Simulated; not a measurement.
# The pair FH···BF₃: a pair, distance and angle

Aim: map the energy of the pair FH···BF₃ over two coordinates, and find its wells, ridges and stiffness.

Method: RKS B3LYP-D4/def2-SVPD; program: unnamed code.

### Step 1. Where the work starts

6 atoms, charge 0, spin multiplicity 1.

Atoms are counted from 1 here; the program's logs count them from 0.

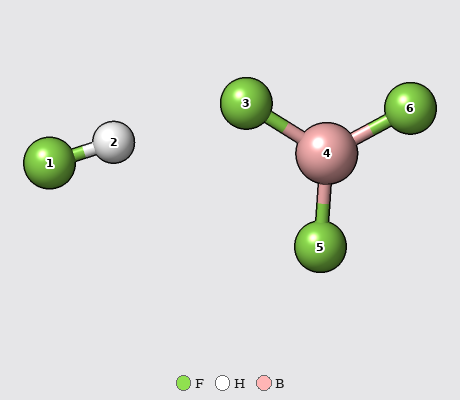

Start geometry, drawn with fluorine green, hydrogen white, boron pink; atoms are numbered from 1 in the order of the file.

Coordinates:

```mol
BF4H
  3D, bonds by distance, orders not assigned

  6  4  0  0  0  0  0  0  0  0999 V2000
   -0.0188    0.2694   -2.7091 F   0  0
    0.2151    0.0861   -1.8217 H   0  0
    0.6464   -0.2740    0.0168 F   0  0
   -0.0562   -0.0869    1.1431 B   0  0
   -1.2663    0.4394    1.0716 F   0  0
    0.4797   -0.4339    2.2993 F   0  0
  1  2  8  0
  3  4  8  0
  4  5  8  0
  4  6  8  0
M  END
```

This geometry comes from a loose relaxation at PBE in a small basis, which is not shown.

### Step 2. The minimum at this level

Input file input.yaml:

```yaml
crystal:
  periodic: [false, false, false]
  atoms:
    - { symbol: F, position_ang: [-0.018826, 0.269393, -2.709074] }
    - { symbol: H, position_ang: [0.215094, 0.086057, -1.821666] }
    - { symbol: F, position_ang: [0.646428, -0.274036, 0.01676] }
    - { symbol: B, position_ang: [-0.056193, -0.086913, 1.143096] }
    - { symbol: F, position_ang: [-1.266331, 0.43935, 1.071606] }
    - { symbol: F, position_ang: [0.479729, -0.43385, 2.299278] }
basis:
  gaussian: { orbitals: def2-SVPD }
hamiltonian:
  xc: { name: B3LYP }
  dispersion: d4
output:
  forces: true
relax:
  f_tol: 0.003
  max_steps: 120
```

The run is started by

```
dft run input.yaml --threads 1 --pin off --max-ram 2560MiB --backend cpu --events-out ev --progress --plain --runs-dir out
```

What it wrote, cut to the lines that bear on the results:

```text
Warning: RAYON_NUM_THREADS=1 ignored (pool sized by the plan → 1); use --threads N
[...]
Functional definition: B3LYP
[...]
963 factors; their error is unknown
[...]
mean field -11557.09965854 eV, -424.7155787677 hartree, gradient 8.7e-6 eV, S^2 0.000000; 0 other end points of the search recorded, 0 dependent functions left out
[...]
reference -11557.09993155 eV, -424.7155888007 hartree; 21, 21 occupied and 99, 99 virtual orbitals, 963 factors
relax step   1: F+E_penalty+E_count = -11557.19074987 eV  Δ(F+E_penalty+E_count) = +0.000e0 eV  max|allowed force component| = 4.709e-1 eV/Å  Δτ_max = 0.0000 Å  (26 SCF iters, accepted)
[...]
relax step   3: F+E_penalty+E_count = -11557.19890353 eV  Δ(F+E_penalty+E_count) = +3.764e-4 eV  max|allowed force component| = 2.006e-1 eV/Å  Δτ_max = 0.0119 Å  (29 SCF iters, rejected (line search))
[...]
relax step   5: F+E_penalty+E_count = -11557.20051309 eV  Δ(F+E_penalty+E_count) = -8.877e-5 eV  max|allowed force component| = 1.177e-2 eV/Å  Δτ_max = 0.0030 Å  (30 SCF iters, accepted)
[...]
relax step   7: F+E_penalty+E_count = -11557.20057150 eV  Δ(F+E_penalty+E_count) = -1.193e-5 eV  max|allowed force component| = 6.410e-3 eV/Å  Δτ_max = 0.0073 Å  (29 SCF iters, accepted)
[...]
relax step   9: F+E_penalty+E_count = -11557.20057387 eV  Δ(F+E_penalty+E_count) = -2.370e-6 eV  max|allowed force component| = 1.800e-3 eV/Å  Δτ_max = 0.0013 Å  (20 SCF iters, accepted)
[...]
relax step  10: F+E_penalty+E_count = -11557.20057639 eV  Δ(F+E_penalty+E_count) = -2.514e-6 eV  max|allowed force component| = 2.491e-3 eV/Å  Δτ_max = 0.0040 Å  (30 SCF iters, accepted)
963 factors; their error is unknown
mean field -11557.10925548 eV, -424.7159314487 hartree, gradient 2.7e-5 eV, S^2 0.000000; 1 other end points of the search recorded, 0 dependent functions left out
[...]
reference -11557.10952826 eV, -424.7159414733 hartree; 21, 21 occupied and 99, 99 virtual orbitals, 963 factors
Total energy: -11557.20084917 eV, -424.7192974549 hartree
Atom 0 at    -0.003984     0.265300    -2.700894 Å, force    -0.000113     0.000081    -0.000444 eV/Å
Atom 1 at     0.224457     0.081395    -1.820955 Å, force     0.000105    -0.000044     0.000063 eV/Å
Atom 2 at     0.616449    -0.265457     0.010490 Å, force    -0.000751    -0.000054     0.001400 eV/Å
Atom 3 at    -0.061707    -0.084892     1.140678 Å, force     0.001684     0.000286    -0.002491 eV/Å
Atom 4 at    -1.264784     0.435730     1.092031 Å, force    -0.000833     0.000054     0.000482 eV/Å
Atom 5 at     0.489470    -0.432075     2.278650 Å, force    -0.000092    -0.000323     0.000991 eV/Å
Dipole moment:     0.075496    -0.080961     0.497105 e Å
```

It took 43 s on 1 thread of Arm Neoverse V1, shared host; peak memory 0.21 GiB.

The steps of the relaxation:

```csv
step,energy from step 1 (eV),largest force component (eV/Å)
1,0.0000,0.4709
2,-0.0085,0.1791
3,-0.0082,0.2006
4,-0.0097,0.0436
5,-0.0098,0.0118
6,-0.0098,0.0022
7,-0.0098,0.0064
8,-0.0098,0.0633
9,-0.0098,0.0018
10,-0.0098,0.0025
```

Bonds that changed most:

```csv
bond,before (Å),after (Å),change (Å)
F3–B4,1.341,1.330,-0.010
B4–F5,1.322,1.312,-0.010
B4–F6,1.321,1.311,-0.010
F1–H2,0.936,0.928,-0.008
```

### Step 3. Reference: BF3 by itself

Input file input.yaml:

```yaml
crystal:
  periodic: [false, false, false]
  atoms:
    - { symbol: F, position_ang: [0.616449, -0.265457, 0.01049] }
    - { symbol: B, position_ang: [-0.061707, -0.084892, 1.140678] }
    - { symbol: F, position_ang: [-1.264784, 0.43573, 1.092031] }
    - { symbol: F, position_ang: [0.48947, -0.432075, 2.27865] }
basis:
  gaussian: { orbitals: def2-SVPD }
hamiltonian:
  xc: { name: B3LYP }
  dispersion: d4
output:
  forces: true
```

The run is started by

```
dft run input.yaml --threads 1 --pin off --max-ram 2560MiB --backend cpu --events-out ev --progress --plain --runs-dir out
```

What it wrote, cut to the lines that bear on the results:

```text
Warning: RAYON_NUM_THREADS=1 ignored (pool sized by the plan → 1); use --threads N
[...]
[... 1 set-up line as earlier in the session ...]
[...]
714 factors; their error is unknown
[...]
mean field -8825.59691671 eV, -324.3347044848 hartree, gradient 8.7e-6 eV, S^2 0.000000; 0 other end points of the search recorded, 0 dependent functions left out
[...]
reference -8825.59714483 eV, -324.3347128679 hartree; 16, 16 occupied and 73, 73 virtual orbitals, 714 factors
Total energy: -8825.66263457 eV, -324.3371195716 hartree
Atom 0 at     0.616449    -0.265457     0.010490 Å, force    -0.229305     0.063263     0.356887 eV/Å
Atom 1 at    -0.061707    -0.084892     1.140678 Å, force     0.420928    -0.109905    -0.716211 eV/Å
Atom 2 at    -1.264784     0.435730     1.092031 Å, force    -0.184601     0.068904     0.102567 eV/Å
Atom 3 at     0.489470    -0.432075     2.278650 Å, force    -0.007022    -0.022262     0.256756 eV/Å
Dipole moment:    -0.015836     0.004234     0.025723 e Å
```

Wall time 2 s (1 thread of Arm Neoverse V1, shared host); peak memory 0.13 GiB.

### Step 4. Reference: HF by itself

Input file input.yaml:

```yaml
crystal:
  periodic: [false, false, false]
  atoms:
    - { symbol: F, position_ang: [-0.003984, 0.2653, -2.700894] }
    - { symbol: H, position_ang: [0.224457, 0.081395, -1.820955] }
basis:
  gaussian: { orbitals: def2-SVPD }
hamiltonian:
  xc: { name: B3LYP }
  dispersion: d4
output:
  forces: true
```

The run is started by

```
dft run input.yaml --threads 1 --pin off --max-ram 2560MiB --backend cpu --events-out ev --progress --plain --runs-dir out
```

What it wrote, cut to the lines that bear on the results:

```text
Warning: RAYON_NUM_THREADS=1 ignored (pool sized by the plan → 1); use --threads N
[...]
[... 1 set-up line as earlier in the session ...]
[...]
249 factors; their error is unknown
[...]
mean field -2731.39140671 eV, -100.3767827929 hartree, gradient 5.9e-5 eV, S^2 0.000000; 0 other end points of the search recorded, 0 dependent functions left out
[...]
reference -2731.39156420 eV, -100.3767885807 hartree; 5, 5 occupied and 26, 26 virtual orbitals, 249 factors
Total energy: -2731.39455874 eV, -100.3768986281 hartree
Atom 0 at    -0.003984     0.265300    -2.700894 Å, force     0.042136    -0.033922     0.162307 eV/Å
Atom 1 at     0.224457     0.081395    -1.820955 Å, force    -0.042136     0.033922    -0.162307 eV/Å
Dipole moment:     0.094512    -0.076086     0.364054 e Å
```

Run time: 0.3 s. Hardware: 1 thread of Arm Neoverse V1, shared host; peak memory 0.066 GiB.

### Step 5. Plan of the scan

- distance F3···H2: 13 values from 1.600 to 3.000 Å
- turn of F1, H2 about F3: 13 values from −120 to 120 °

Nothing else is relaxed (both partners rigid). Energies count from the two partners far apart, frozen as in the relaxed pair, each in its own basis (no counterpoise correction). Points are written as (first, second).

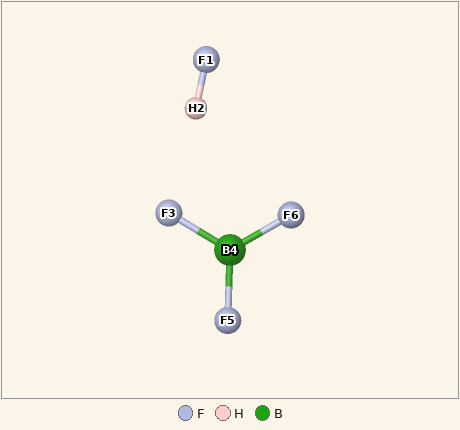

The geometry at (2.011 Å, 120°).

Of the runs on the grid, 3 are shown in the steps below; the others differ only in the two coordinates.

### Step 6. The run at (2.011 Å, 120°)

Input file input.yaml:

```yaml
crystal:
  periodic: [false, false, false]
  atoms:
    - { symbol: F, position_ang: [3.210554, -1.447308, 0.721065] }
    - { symbol: H, position_ang: [2.384519, -1.07393, 0.524707] }
    - { symbol: F, position_ang: [0.616449, -0.265457, 0.01049] }
    - { symbol: B, position_ang: [-0.061707, -0.084892, 1.140678] }
    - { symbol: F, position_ang: [-1.264784, 0.43573, 1.092031] }
    - { symbol: F, position_ang: [0.48947, -0.432075, 2.27865] }
basis:
  gaussian: { orbitals: def2-SVPD }
hamiltonian:
  xc: { name: B3LYP }
  dispersion: d4
output:
  forces: true
```

The run is started by

```
dft run input.yaml --threads 1 --pin off --max-ram 2560MiB --backend cpu --events-out ev --progress --plain --runs-dir out
```

What it wrote, cut to the lines that bear on the results:

```text
Warning: RAYON_NUM_THREADS=1 ignored (pool sized by the plan → 1); use --threads N
[...]
[... 1 set-up line as earlier in the session ...]
[...]
963 factors; their error is unknown
[...]
mean field -11557.07029167 eV, -424.7144995552 hartree, gradient 1.7e-5 eV, S^2 0.000000; 0 other end points of the search recorded, 0 dependent functions left out
[...]
reference -11557.07055846 eV, -424.7145093597 hartree; 21, 21 occupied and 99, 99 virtual orbitals, 963 factors
Total energy: -11557.16761718 eV, -424.7180762016 hartree
Atom 0 at     3.210554    -1.447308     0.721065 Å, force    -0.044998     0.018440     0.008484 eV/Å
Atom 1 at     2.384519    -1.073930     0.524707 Å, force     0.072945    -0.022509    -0.089379 eV/Å
Atom 2 at     0.616449    -0.265457     0.010490 Å, force     0.076603    -0.048391     0.156404 eV/Å
Atom 3 at    -0.061707    -0.084892     1.140678 Å, force    -0.148561     0.078863    -0.147504 eV/Å
Atom 4 at    -1.264784     0.435730     1.092031 Å, force     0.010455    -0.006391     0.016998 eV/Å
Atom 5 at     0.489470    -0.432075     2.278650 Å, force     0.033557    -0.020013     0.054997 eV/Å
Dipole moment:    -0.437995     0.191696    -0.040106 e Å
```

Run time: 4 s. Hardware: 1 thread of Arm Neoverse V1, shared host; peak memory 0.2 GiB.

That is −0.11 eV from the zero.

### Step 7. Point (2.131 Å, 80°)

Edit input.yaml of step 6 so:

```diff
@@ -3,4 +3,4 @@
   atoms:
-    - { symbol: F, position_ang: [3.210554, -1.447308, 0.721065] }
-    - { symbol: H, position_ang: [2.384519, -1.07393, 0.524707] }
+    - { symbol: F, position_ang: [3.191256, -1.239791, -1.320498] }
+    - { symbol: H, position_ang: [2.421497, -0.95166, -0.890669] }
     - { symbol: F, position_ang: [0.616449, -0.265457, 0.01049] }
```

The run is started by

```
dft run input.yaml --threads 1 --pin off --max-ram 2560MiB --backend cpu --events-out ev --progress --plain --runs-dir out
```

What it wrote, cut to the lines that bear on the results:

```text
Warning: RAYON_NUM_THREADS=1 ignored (pool sized by the plan → 1); use --threads N
[...]
[... 1 set-up line as earlier in the session ...]
[...]
963 factors; their error is unknown
[...]
mean field -11557.09883117 eV, -424.7155483627 hartree, gradient 7.4e-6 eV, S^2 0.000000; 0 other end points of the search recorded, 0 dependent functions left out
[...]
reference -11557.09911224 eV, -424.7155586919 hartree; 21, 21 occupied and 99, 99 virtual orbitals, 963 factors
Total energy: -11557.18473404 eV, -424.7187052348 hartree
Atom 0 at     3.191256    -1.239791    -1.320498 Å, force    -0.079995     0.028797     0.056245 eV/Å
Atom 1 at     2.421497    -0.951660    -0.890669 Å, force     0.007076    -0.001456    -0.015829 eV/Å
Atom 2 at     0.616449    -0.265457     0.010490 Å, force    -0.011918     0.001034     0.039041 eV/Å
Atom 3 at    -0.061707    -0.084892     1.140678 Å, force     0.091299    -0.020161    -0.187003 eV/Å
Atom 4 at    -1.264784     0.435730     1.092031 Å, force    -0.009908     0.002385     0.016548 eV/Å
Atom 5 at     0.489470    -0.432075     2.278650 Å, force     0.003445    -0.010600     0.090998 eV/Å
Dipole moment:    -0.397225     0.145777     0.251216 e Å
```

Run time: 3.7 s. Hardware: 1 thread of Arm Neoverse V1, shared host; peak memory 0.2 GiB.

That is −0.13 eV from the zero.

### Step 8. Point (1.901 Å, 0°)

Edit input.yaml of step 7 so:

```diff
@@ -3,4 +3,4 @@
   atoms:
-    - { symbol: F, position_ang: [3.191256, -1.239791, -1.320498] }
-    - { symbol: H, position_ang: [2.421497, -0.95166, -0.890669] }
+    - { symbol: F, position_ang: [-0.003208, 0.264613, -2.697268] }
+    - { symbol: H, position_ang: [0.225234, 0.080708, -1.817328] }
     - { symbol: F, position_ang: [0.616449, -0.265457, 0.01049] }
```

The run is started by

```
dft run input.yaml --threads 1 --pin off --max-ram 2560MiB --backend cpu --events-out ev --progress --plain --runs-dir out
```

What it wrote, cut to the lines that bear on the results:

```text
Warning: RAYON_NUM_THREADS=1 ignored (pool sized by the plan → 1); use --threads N
[...]
[... 1 set-up line as earlier in the session ...]
[...]
963 factors; their error is unknown
[...]
mean field -11557.10918447 eV, -424.7159288392 hartree, gradient 9.9e-6 eV, S^2 0.000000; 0 other end points of the search recorded, 0 dependent functions left out
[...]
reference -11557.10945726 eV, -424.7159388643 hartree; 21, 21 occupied and 99, 99 virtual orbitals, 963 factors
Total energy: -11557.20084189 eV, -424.7192971874 hartree
Atom 0 at    -0.003208     0.264613    -2.697268 Å, force    -0.000658     0.000535    -0.002702 eV/Å
Atom 1 at     0.225234     0.080708    -1.817328 Å, force     0.000060     0.000028    -0.000480 eV/Å
Atom 2 at     0.616449    -0.265457     0.010490 Å, force     0.000904    -0.000883     0.002638 eV/Å
Atom 3 at    -0.061707    -0.084892     1.140678 Å, force    -0.000266     0.000843     0.000305 eV/Å
Atom 4 at    -1.264784     0.435730     1.092031 Å, force     0.000006    -0.000276     0.000200 eV/Å
Atom 5 at     0.489470    -0.432075     2.278650 Å, force    -0.000046    -0.000248     0.000039 eV/Å
Dipole moment:     0.075501    -0.081016     0.497645 e Å
```

Run time: 3.9 s. Hardware: 1 thread of Arm Neoverse V1, shared host; peak memory 0.2 GiB.

Energy on the map's scale: −0.14 eV.

### Step 9. Energy over the grid

151 points were computed, and 18 have no value (skipped by design, atoms too close, or no result). Energies in eV, from the two partners far apart, frozen as in the relaxed pair, each in its own basis (no counterpoise correction):

| turn of F1, H2 about F3 (°) ↓, distance F3···H2 (Å) → | 1.600 | 1.643 | 1.714 | 1.801 | 1.901 | 2.011 | 2.131 | 2.258 | 2.394 | 2.536 | 2.685 | 2.839 | 3.000 |
| --- | --- | --- | --- | --- | --- | --- | --- | --- | --- | --- | --- | --- | --- |
| 120 | −0.01 | −0.04 | −0.07 | −0.09 | −0.11 | −0.11 | −0.11 | −0.10 | −0.09 | −0.08 | −0.07 | −0.06 | −0.05 |
| 100 | −0.07 | −0.09 | −0.12 | −0.14 | −0.14 | −0.14 | −0.13 | −0.12 | −0.10 | −0.09 | −0.07 | −0.06 | −0.05 |
| 80 | −0.07 | −0.09 | −0.12 | −0.13 | −0.14 | −0.14 | −0.13 | −0.12 | −0.10 | −0.09 | −0.07 | −0.06 | −0.05 |
| 60 | −0.06 | −0.08 | −0.11 | −0.12 | −0.13 | −0.13 | −0.12 | −0.11 | −0.10 | −0.09 | −0.07 | −0.06 | −0.05 |
| 40 | −0.06 | −0.08 | −0.10 | −0.12 | −0.13 | −0.13 | −0.12 | −0.11 | −0.10 | −0.08 | −0.07 | −0.06 | −0.05 |
| 20 | −0.07 | −0.09 | −0.11 | −0.13 | −0.14 | −0.13 | −0.13 | −0.11 | −0.10 | −0.09 | −0.07 | −0.06 | −0.05 |
| 0 | −0.08 | −0.10 | −0.12 | −0.14 | −0.14 | −0.14 | −0.13 | −0.12 | −0.10 | −0.09 | −0.07 | −0.06 | −0.05 |
| −20 | −0.05 | −0.07 | −0.10 | −0.12 | −0.13 | −0.13 | −0.12 | −0.11 | −0.10 | −0.08 | −0.07 | −0.06 | −0.05 |
| −40 | 0.19 | 0.15 | 0.09 | 0.04 | −0.01 | −0.03 | −0.05 | −0.06 | −0.07 | −0.07 | −0.06 | −0.06 | −0.05 |
| −60 | 2.92 | 2.66 | 2.28 | 1.87 | 1.46 | 1.09 | 0.77 | 0.51 | 0.30 | 0.15 | 0.05 | −0.01 | −0.05 |
| −80 | 37.53 | 36.44 | 34.84 | 32.98 | 28.50 | 22.66 | 17.04 | 12.24 | 8.35 | 5.40 | 3.28 | 1.86 | 0.95 |
| −100 | – | – | – | – | – | – | – | – | – | – | – | – | 9.01 |
| −120 | – | – | – | – | – | – | 43.86 | 33.55 | 23.56 | 15.42 | 9.38 | 5.35 | 2.85 |

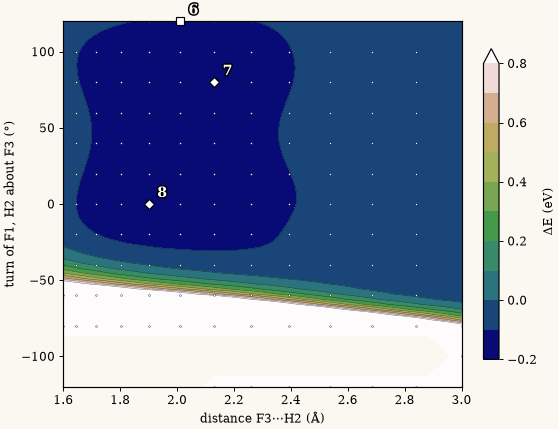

The map; numbers mark the steps of this session that print a point's run. The picture shows filled contours, dots at the grid points, one colour for all values above the top of the scale, blanks where no value was computed. Between grid points the surface is interpolated.

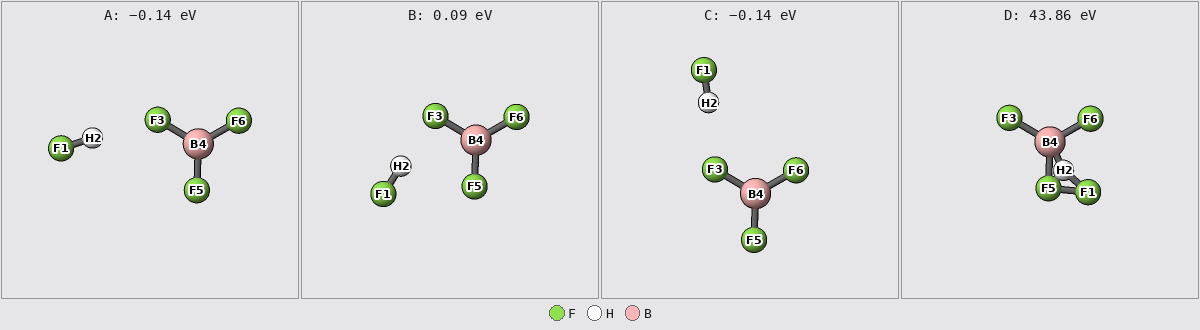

Structures on the grid, at one scale: A at (1.901 Å, 0°); B at (1.714 Å, −40°); C at (1.901 Å, 100°); D at (2.131 Å, −120°).

On the same grid, largest force on an atom (eV/Å):

| turn of F1, H2 about F3 (°) ↓, distance F3···H2 (Å) → | 1.600 | 1.643 | 1.714 | 1.801 | 1.901 | 2.011 | 2.131 | 2.258 | 2.394 | 2.536 | 2.685 | 2.839 | 3.000 |
| --- | --- | --- | --- | --- | --- | --- | --- | --- | --- | --- | --- | --- | --- |
| 120 | 1 | 1 | 0 | 0 | 0 | 0 | 0 | 0 | 0 | 0 | 1 | 1 | 1 |
| 100 | 0 | 0 | 0 | 0 | 0 | 0 | 0 | 0 | 0 | 0 | 0 | 1 | 1 |
| 80 | 0 | 0 | 0 | 0 | 0 | 0 | 0 | 0 | 0 | 0 | 0 | 1 | 1 |
| 60 | 0 | 0 | 0 | 0 | 0 | 0 | 0 | 0 | 0 | 0 | 0 | 1 | 1 |
| 40 | 0 | 0 | 0 | 0 | 0 | 0 | 0 | 0 | 0 | 0 | 0 | 1 | 1 |
| 20 | 0 | 0 | 0 | 0 | 0 | 0 | 0 | 0 | 0 | 0 | 0 | 1 | 1 |
| 0 | 0 | 0 | 0 | 0 | 0 | 0 | 0 | 0 | 0 | 0 | 0 | 0 | 1 |
| −20 | 0 | 0 | 0 | 0 | 0 | 0 | 0 | 0 | 0 | 0 | 0 | 1 | 1 |
| −40 | 1 | 1 | 1 | 0 | 0 | 0 | 0 | 0 | 0 | 1 | 1 | 1 | 1 |
| −60 | 10 | 9 | 8 | 6 | 5 | 4 | 3 | 2 | 1 | 1 | 1 | 1 | 1 |
| −80 | 82 | 74 | 62 | 62 | 83 | 73 | 57 | 43 | 31 | 21 | 13 | 7 | 4 |
| −100 | – | – | – | – | – | – | – | – | – | – | – | – | 45 |
| −120 | – | – | – | – | – | – | 108 | 104 | 82 | 56 | 34 | 19 | 10 |

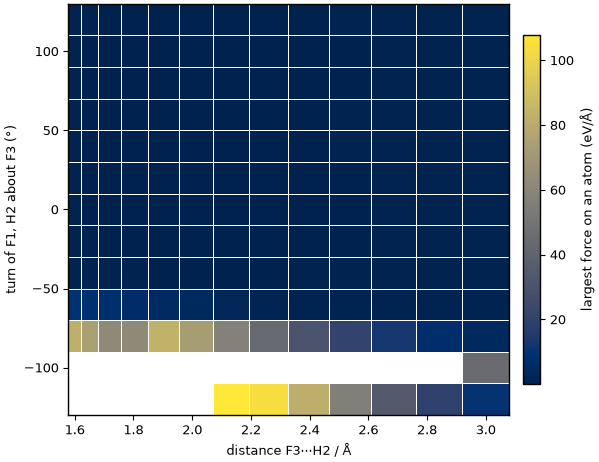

The largest force on an atom over the grid. In the figure: one coloured cell a grid point, blanks where no value was computed.

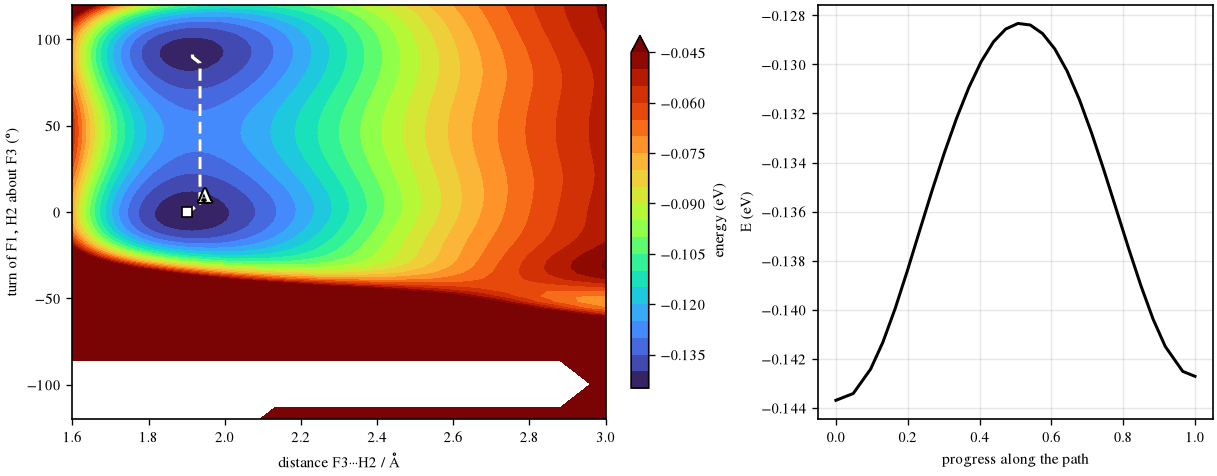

The easiest path on the interpolated surface, from its minimum near A. The picture shows filled contours, a line along the lowest path, one colour for all values above the top of the scale, blanks where no value was computed, the energy along the path at the right. Between grid points the surface is interpolated.

### Step 10. What came out

| quantity | value |
| --- | --- |
| lowest point | (1.901 Å, 0°), −0.14 eV |
| highest computed point (blank points may lie higher) | (2.131 Å, −120°), 44.00 eV above the lowest |
| largest force on an atom (eV/Å) | 0 at (1.901 Å, 0°) to 108 at (2.131 Å, −120°); 0 at the lowest point |
| time for the whole task | 11 min on 1 thread, shared host |

What this shows: The lowest computed point is at (1.901 Å, 0°), −0.14 eV from the two partners far apart, frozen as in the relaxed pair, each in its own basis (no counterpoise correction); the map holds 2 wells of about this depth. The grid is coarse, so the true minimum lies between grid points and may sit elsewhere than the lowest one. It is the only kind of minimum in the scanned range. The highest computed point, (2.131 Å, −120°), lies 44.00 eV above the lowest. On the interpolated surface the easiest way out of the lowest well to the well at (1.901 Å, 100°) passes a barrier of about 0.015 eV. Round the minimum the two coordinates are nearly uncoupled. Between some neighbouring points the energy changes steeply; a change of electronic state there was not ruled out. Without a counterpoise correction the wells come out somewhat too deep.
